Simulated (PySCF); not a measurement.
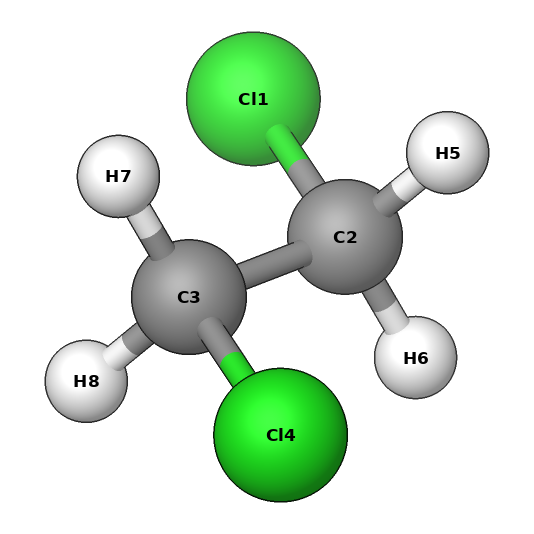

Numbered structure. Computed geometry: PBE0-D3(BJ)/def2-SVP optimisation. No frequency run is at hand to confirm it as a minimum.

**Describe the coordination of atom 2.**

C2 has 4 neighbours (Cl1 at 1.78, C3 at 1.51, H5 at 1.10, H6 at 1.10 Å); the arrangement is tetrahedral.

**What is the dihedral angle Cl1–C2–C3–Cl4?**

180° in size, that is anti.

Timing: the PBE0-D3(BJ)/def2-SVP geometry optimisation behind this (8 atoms in its input) took 11 s of wall time on one thread (processor not recorded).
